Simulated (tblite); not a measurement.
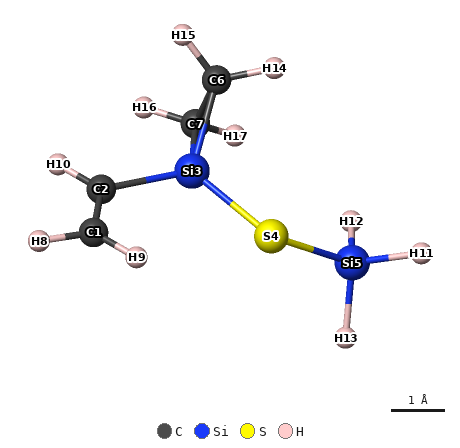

Starting structure of C4H10SSi2. The picture is a ball-and-stick view, seen at a tilt.

The calculation used GFN2-xTB geometry optimisation, gas phase in tblite 0.8.0.

```xyz
17

C    -2.1818   -2.1306    0.2243
C    -2.0794   -0.8609   -0.1918
Si   -0.4769    0.0258    0.1234
S     1.1555   -1.1396    0.6804
Si    3.0384   -0.5782   -0.0755
C    -0.5209    1.7616    0.7476
C    -0.3458    1.6550   -0.7482
H    -3.1525   -2.6006    0.0209
H    -1.3956   -2.6734    0.7309
H    -2.8747   -0.3280   -0.6831
H     4.0382   -0.5725    1.0173
H     3.0404    0.7452   -0.7298
H     3.4619   -1.6071   -1.0307
H     0.4050    2.1056    1.2862
H    -1.4573    2.2207    1.1242
H    -1.2524    1.9801   -1.3052
H     0.5911    2.0090   -1.2012
```

Predict the outcome.

H13 moves most after the best rigid fit: 1.64 Å. Largest moves by element: H 1.64 Å, C 0.35 Å, S 0.34 Å, Si 0.31 Å. Near-neighbour distances that change, for instance: Si3–S4 2.082 → 2.158 Å, C6–H14 1.125 → 1.081 Å, Si3–C6 1.845 → 1.886 Å, S4–Si5 2.105 → 2.144 Å. Bond angles that change, for instance: Si3–S4–Si5 117.1° → 104.8°, C2–Si3–C7 113.6° → 121.5°, C2–C1–H8 114.6° → 122.3°. Among other motions, torsion angles change about S4–Si5 by about 45°, Si3–S4 by about 25°. After 163 geometry steps the energy has fallen by 10.7 kcal/mol.

History of the run:

```csv
step,"E − E(0), kcal/mol"
0,0.00
1,-4.23
2,-5.49
3,-6.30
4,-6.85
5,-7.40
6,-7.59
7,-7.72
8,-7.83
9,-7.97
10,-8.10
18,-8.65
26,-9.00
34,-9.16
42,-9.24
50,-9.29
58,-9.32
66,-9.48
74,-9.58
82,-9.63
91,-9.82
99,-10.09
107,-10.29
115,-10.39
123,-10.45
131,-10.62
139,-10.68
147,-10.69
155,-10.71
163,-10.72
```

Final geometry:

```xyz
17

C    -2.2833   -2.2147    0.3026
C    -2.1275   -0.9234    0.0530
Si   -0.4778   -0.0553    0.0582
S     1.1190   -1.4333    0.5126
Si    2.9181   -0.3451    0.0927
C    -0.3353    1.7703    0.5090
C    -0.1663    1.4769   -0.9954
H    -3.2513   -2.6904    0.2930
H    -1.4400   -2.8462    0.5274
H    -2.9918   -0.3119   -0.1678
H     3.9552   -1.2631    0.5274
H     2.9090    0.8921    0.8622
H     2.9702   -0.0721   -1.3379
H     0.5410    2.1518    1.0138
H    -1.2169    2.3343    0.7769
H    -0.9443    1.8661   -1.6358
H     0.8154    1.6763   -1.4023
```

The end point in the same view:

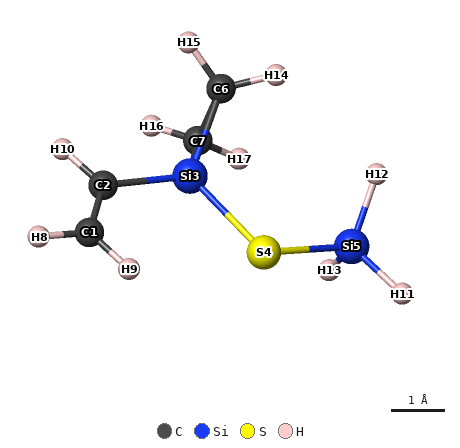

Timing: a run of the GFN2-xTB geometry optimisation behind this (17 atoms in its input) took 1.3 s of wall time on one thread of Intel Xeon 6975P-C, with a peak memory of 0.18 GiB. The host was shared with other jobs.
